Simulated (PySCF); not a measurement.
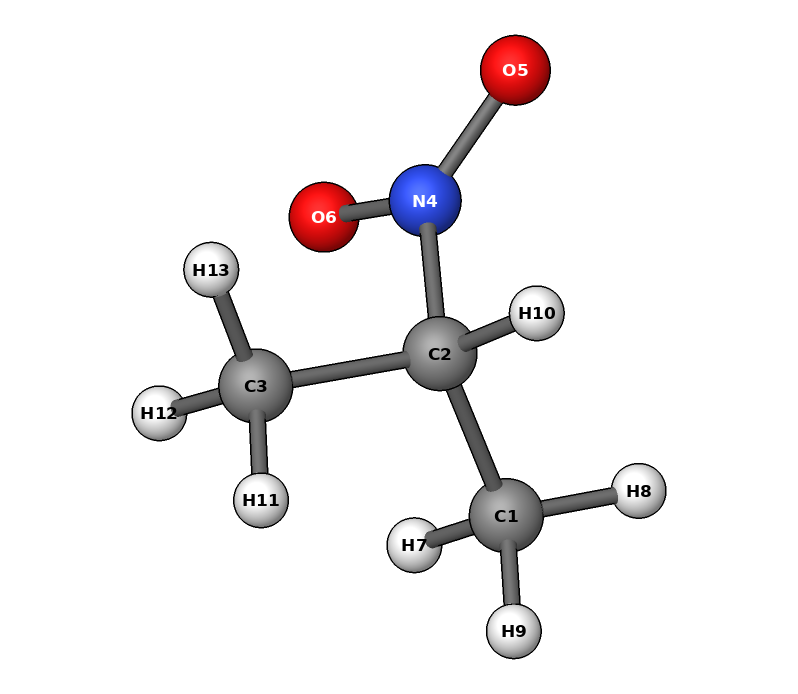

The questions are on Hirshfeld charges. Computed geometry: GFN2-xTB optimisation. No frequency run is at hand to confirm it as a minimum. Properties computed with PBE0/pcSseg-1, gas phase (PySCF 2.14.0).

List the Hirshfeld charges.

| atom | value (e) |
| --- | --- |
| C1 | −0.12 |
| C2 | 0.02 |
| C3 | −0.12 |
| N4 | 0.25 |
| O5 | −0.20 |
| O6 | −0.18 |
| H7 | 0.04 |
| H8 | 0.05 |
| H9 | 0.05 |
| H10 | 0.05 |
| H11 | 0.05 |
| H12 | 0.04 |
| H13 | 0.05 |

The PBE0/pcSseg-1 NMR shielding run behind this (13 atoms in its input) took 14 s of wall time on one thread (processor not recorded).
